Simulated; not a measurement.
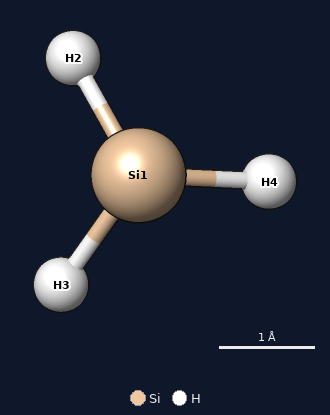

*The input geometry (ball-and-stick view, seen on its broad side; atoms are numbered from 1 in the order of the input).*

Geometry relaxation of SiH3

The run: geometry relaxation of SiH3, multiplicity 2. Method and program: B3LYP/def2-SVP, UKS.

Figures and captions count atoms from 1; the log counts them from 0 in places.

**Input**
```yaml
crystal:
  periodic: [false, false, false]
  atoms:
    - symbol: Si
      position_ang: [0.408400, -0.736600, 0.767500]
    - symbol: H
      position_ang: [1.729200, -1.040000, 0.139600]
    - symbol: H
      position_ang: [-0.469800, -1.907300, 0.484500]
    - symbol: H
      position_ang: [0.576500, -0.557300, 2.233000]
basis:
  gaussian:
    orbitals: def2-SVP
magnetization:
  spin_polarized: true
  initial_magnetization: 1
hamiltonian:
  xc: {name: B3LYP}
relax: {}
```

Machine: 1 thread of Intel Xeon (Sapphire Rapids), 64 GiB of memory available, shared host.

Launched with:
```bash
dft run in.yaml --threads 1 --pin off --max-ram 3480MiB --events-out events.jsonl --progress --plain --runs-dir runs
```

**Log**
```
The last accepted step is kept in runs//last_step.txt (removed where the run ends without a failure and the disk answers)
Functional definition: B3LYP
  name "B3LYP"
  parameter a0 = 0.2
  parameter ax = 0.72
  parameter ac = 0.81
  exchange = (1 - a0 - ax)*slater_x + ax*b88_x + a0*exact_x
  correlation = (1 - ac)*vwn_rpa_c + ac*lyp_c
338 factors; integrals over basis functions are off by at most 1.6e-4 eV
mean field evaluation 1: about -7922.4670 eV, gradient 6.2e0 eV
mean field evaluation 2: about -7922.7642 eV, gradient 2.3e0 eV
mean field evaluation 4: about -7922.8119 eV, gradient 6.4e-2 eV
mean field evaluation 8: about -7922.8117 eV, gradient 8.5e-4 eV
mean field -7922.81172842 eV, -291.1579607448 hartree, gradient 7.0e-5 eV, S^2 0.751349; 0 other end points of the search recorded, 0 dependent functions left out
the calculation of the forces begins
reference -7922.81191044 eV, -291.1579674337 hartree; 9, 8 occupied and 24, 25 virtual orbitals, 338 factors
relax step   1: F+E_penalty+E_count = -7922.81172842 eV  Δ(F+E_penalty+E_count) = +0.000e0 eV  max|allowed force component| = 3.019e-1 eV/Å  Δτ_max = 0.0000 Å  (20 SCF iters, accepted)
these checks for a lower state are left out or cut short: starts, cluster_reference, orbital_swaps, neighbouring_geometries, increment
338 factors; integrals over basis functions are off by at most 1.7e-4 eV
mean field evaluation 16: about -7922.8258 eV, gradient 1.9e-5 eV
mean field -7922.82584916 eV, -291.1584796724 hartree, gradient 1.9e-5 eV, S^2 0.751552; 0 other end points of the search recorded, 0 dependent functions left out
the calculation of the forces begins
reference -7922.82603024 eV, -291.1584863269 hartree; 9, 8 occupied and 24, 25 virtual orbitals, 338 factors
relax step   2: F+E_penalty+E_count = -7922.82584916 eV  Δ(F+E_penalty+E_count) = -1.412e-2 eV  max|allowed force component| = 9.887e-2 eV/Å  Δτ_max = 0.0569 Å  (21 SCF iters, accepted)
these checks for a lower state are left out or cut short: starts, cluster_reference, orbital_swaps, neighbouring_geometries, increment
338 factors; integrals over basis functions are off by at most 1.7e-4 eV
mean field -7922.82759804 eV, -291.1585439426 hartree, gradient 7.7e-6 eV, S^2 0.751489; 0 other end points of the search recorded, 0 dependent functions left out
the calculation of the forces begins
reference -7922.82777930 eV, -291.1585506038 hartree; 9, 8 occupied and 24, 25 virtual orbitals, 338 factors
relax step   3: F+E_penalty+E_count = -7922.82759804 eV  Δ(F+E_penalty+E_count) = -1.749e-3 eV  max|allowed force component| = 2.336e-2 eV/Å  Δτ_max = 0.0164 Å  (21 SCF iters, accepted)
these checks for a lower state are left out or cut short: starts, cluster_reference, orbital_swaps, neighbouring_geometries, increment
338 factors; integrals over basis functions are off by at most 1.7e-4 eV
mean field -7922.82764762 eV, -291.1585457646 hartree, gradient 2.3e-5 eV, S^2 0.751496; 0 other end points of the search recorded, 0 dependent functions left out
the calculation of the forces begins
reference -7922.82782887 eV, -291.1585524253 hartree; 9, 8 occupied and 24, 25 virtual orbitals, 338 factors
relax step   4: F+E_penalty+E_count = -7922.82764762 eV  Δ(F+E_penalty+E_count) = -4.958e-5 eV  max|allowed force component| = 8.401e-3 eV/Å  Δτ_max = 0.0024 Å  (18 SCF iters, accepted)
338 factors; integrals over basis functions are off by at most 1.7e-4 eV
mean field evaluation 32: about -7922.8279 eV, gradient 5.8e-2 eV
```

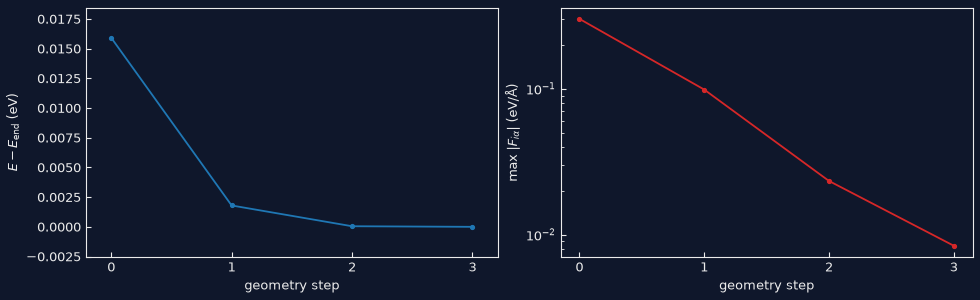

*Progress of the relaxation, step by step (the first geometry is step 0 here and step 1 in the log).*

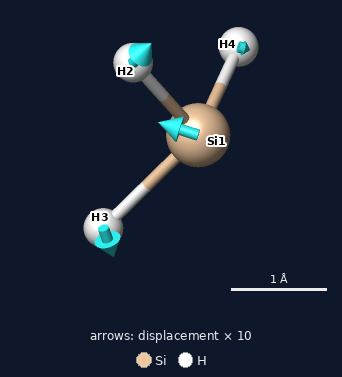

*The starting structure with the displacements as teal arrows, magnified 10 times (ball-and-stick view, seen at a tilt). The two geometries are laid on each other by the best rigid fit.*

The energy falls by 0.016 eV in 3 geometry steps. Largest force component: 0.3 eV/Å at the start, 0.0084 eV/Å at the end. Si1 moves most after the best rigid fit: 0.045 Å. By element the largest moves are Si 0.045 Å, H 0.040 Å. Among the angles that change: H2–Si1–H3 106.4° → 111.1°. (Atoms are counted from 1 in the order of the input.)

```
mean field -7922.82764762 eV, -291.1585457646 hartree, gradient 2.3e-5 eV, S^2 0.751496; 1 other end points of the search recorded, 0 dependent functions left out
the calculation of the forces begins
reference -7922.82782887 eV, -291.1585524253 hartree; 9, 8 occupied and 24, 25 virtual orbitals, 338 factors
Total energy: -7922.82782887 eV, -291.1585524253 hartree
Atom 0 at     0.427468    -0.776823     0.768393 Å, force     0.002128    -0.004438    -0.008401 eV/Å
Atom 1 at     1.756878    -1.012090     0.130211 Å, force    -0.006722     0.000573     0.003502 eV/Å
Atom 2 at    -0.509636    -1.905429     0.489622 Å, force     0.004009     0.003818     0.001225 eV/Å
Atom 3 at     0.569591    -0.546859     2.236373 Å, force     0.000584     0.000048     0.003674 eV/Å
Dipole moment:    -0.005613     0.011903    -0.005618 e Å
```

**Trajectory as extended XYZ (Å, eV, eV/Å), 4 frames, from step=1 to step=4**
```
4
Properties=species:S:1:pos:R:3:forces:R:3 step=1 energy=-7922.81173
Si    0.4084   -0.7366    0.7675    0.1661  -0.3019  -0.1239
H     1.7292   -1.0400    0.1396    0.0692   0.1710  -0.0357
H    -0.4698   -1.9073    0.4845   -0.2039   0.0342   0.0109
H     0.5765   -0.5573    2.2330   -0.0314   0.0967   0.1486
4
Properties=species:S:1:pos:R:3:forces:R:3 step=2 energy=-7922.82585
Si    0.4325   -0.7880    0.7703   -0.0102   0.0286  -0.0360
H     1.7675   -1.0038    0.1259   -0.0989  -0.0352   0.0507
H    -0.5232   -1.9062    0.4905    0.0977   0.0358   0.0115
H     0.5674   -0.5432    2.2379    0.0114  -0.0292  -0.0262
4
Properties=species:S:1:pos:R:3:forces:R:3 step=3 energy=-7922.82760
Si    0.4269   -0.7756    0.7673   -0.0039   0.0077   0.0184
H     1.7550   -1.0129    0.1315    0.0234   0.0005  -0.0143
H    -0.5076   -1.9048    0.4902   -0.0178  -0.0137  -0.0067
H     0.5699   -0.5478    2.2357   -0.0017   0.0055   0.0027
4
Properties=species:S:1:pos:R:3:forces:R:3 step=4 energy=-7922.82765
Si    0.4275   -0.7768    0.7684    0.0021  -0.0044  -0.0084
H     1.7569   -1.0121    0.1302   -0.0067   0.0006   0.0035
H    -0.5096   -1.9054    0.4896    0.0040   0.0038   0.0012
H     0.5696   -0.5469    2.2364    0.0006   0.0000   0.0037
```

**Results in brief**

| quantity | value |
| --- | --- |
| outcome | converged |
| total energy | −291.158552 hartree |
| basis functions | 33 |
| largest force | 0.010 eV/Å |
| ⟨S²⟩ | 0.751 |
| SCF solution under orbital rotations | stable |
| dipole moment | 0.07 D |
| wall time | 2.4 s |
| peak memory | 0.11 GiB |
